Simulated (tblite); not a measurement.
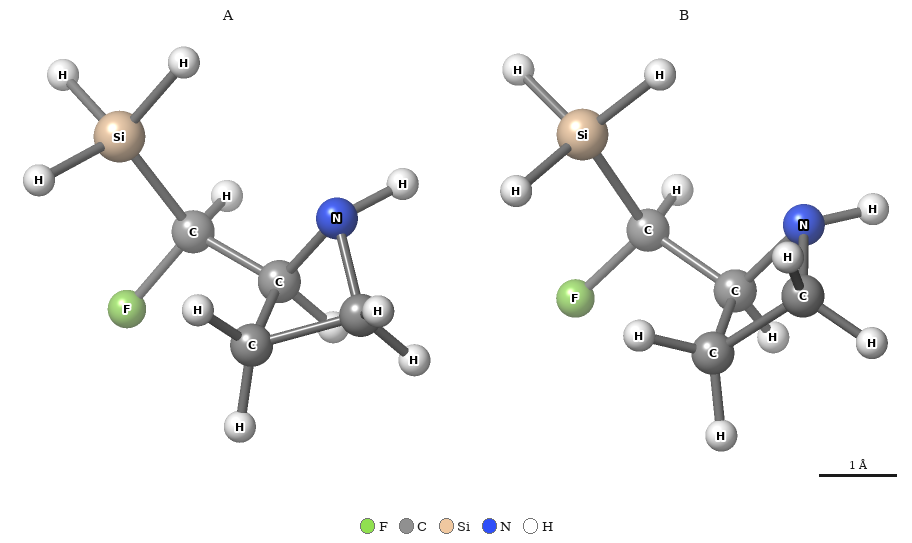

Two geometries of C4H10FNSi, drawn at one scale. One is the start of a relaxation, the other its converged end. Style: ball-and-stick. Shown from a free direction.

The calculation used tblite 0.8.0, GFN2-xTB geometry optimisation, gas phase. 

> Which one is relaxed?

Structure B is the relaxed one. After 83 geometry steps the energy has fallen by 18.5 kcal/mol. An H atom moves most after the best rigid fit: 0.93 Å. By element the largest moves are H 0.93 Å, N 0.36 Å, C 0.35 Å, F 0.23 Å, Si 0.19 Å. Among the contacts that change: C–Si 1.838 → 1.923 Å, H–Si 1.504 → 1.465 Å, C–C 1.484 → 1.520 Å, H–N 1.046 → 1.013 Å. Bond angles that change, for instance: C–C–H 117.5° → 109.8°, H–C–H 116.5° → 109.1°, H–C–H 116.8° → 109.6°. Among other motions, torsion angles change about C–C by about 30°, C–C by about 25°, C–N by about 25°. The run took 1.6 s on 1 thread of Intel(R) Xeon(R) Processor @ 2.50GHz, on a shared host.
